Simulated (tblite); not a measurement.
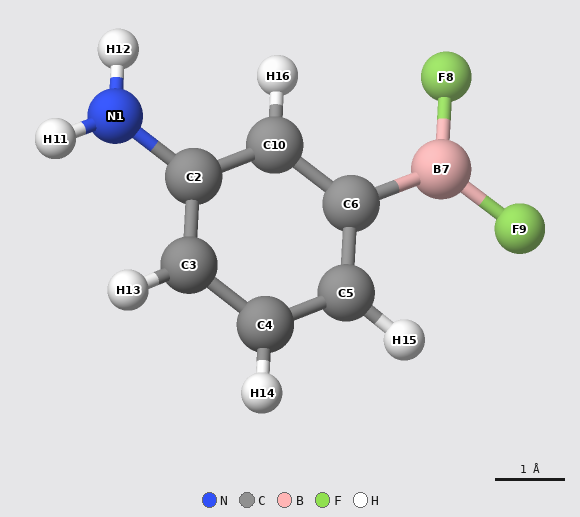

C$_{6}$H$_{6}$BF$_{2}$N, before the relaxation. The picture is a ball-and-stick view, seen at a tilt.

Level of theory: GFN2-xTB geometry optimisation, gas phase (tblite).

```xyz
16

N     2.5416   -0.8040    0.2983
C     1.2582   -0.1567    0.1376
C     1.1859    1.2342    0.1350
C    -0.0645    1.8709   -0.0252
C    -1.2264    1.0957   -0.1426
C    -1.1567   -0.3047   -0.1384
B    -2.4569   -1.1634   -0.2896
F    -2.3799   -2.6056   -0.2674
F    -3.7389   -0.5283   -0.4384
C     0.0926   -0.9309    0.0178
H     3.4038   -0.2397    0.3979
H     2.6052   -1.8459    0.3139
H     2.0643    1.8434    0.2442
H    -0.1211    2.9432   -0.0309
H    -2.1805    1.6106   -0.2619
H     0.1657   -2.0100    0.0384
```

Where does the relaxation end?

Answer. The largest move after the best rigid fit is that of H11, 0.17 Å. Largest moves by element: H 0.17 Å, F 0.16 Å, N 0.15 Å, C 0.04 Å, B 0.04 Å. Some distances before and after: B7–F8 1.444 → 1.324 Å, N1–C2 1.446 → 1.376 Å, C3–C4 1.412 → 1.382 Å, N1–H11 1.035 → 1.006 Å. Among the angles between lasting bonds that change: F8–B7–F9 119.3° → 113.5°, H11–N1–H12 119.5° → 115.2°, C2–N1–H11 120.4° → 117.0°. After 57 geometry steps the energy has fallen by 0.762 eV.

Final geometry:

```xyz
16

N     2.5057   -0.7877    0.1546
C     1.2780   -0.1685    0.1066
C     1.1823    1.2257    0.1077
C    -0.0473    1.8440   -0.0125
C    -1.2019    1.0940   -0.1372
C    -1.1387   -0.3049   -0.1389
B    -2.4235   -1.1603   -0.2745
F    -2.4158   -2.4839   -0.2589
F    -3.6322   -0.6424   -0.4134
C     0.1092   -0.9176   -0.0130
H     3.2769   -0.2473    0.5094
H     2.5137   -1.7625    0.4045
H     2.0819    1.8171    0.2032
H    -0.1028    2.9226   -0.0050
H    -2.1617    1.5769   -0.2325
H     0.1688   -1.9964   -0.0114
```

After the run, drawn alike:

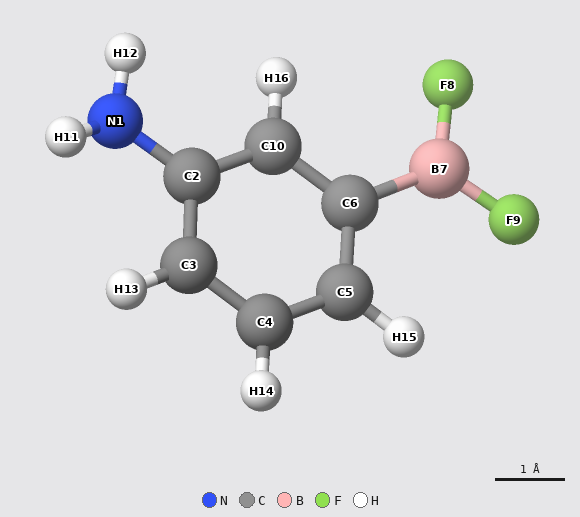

The GFN2-xTB geometry optimisation behind this (16 atoms in its input) needed 0.61 s (wall time) on one thread of Arm Neoverse N1, with a peak memory of 0.18 GiB. The host was shared with other jobs, which can slow a run.
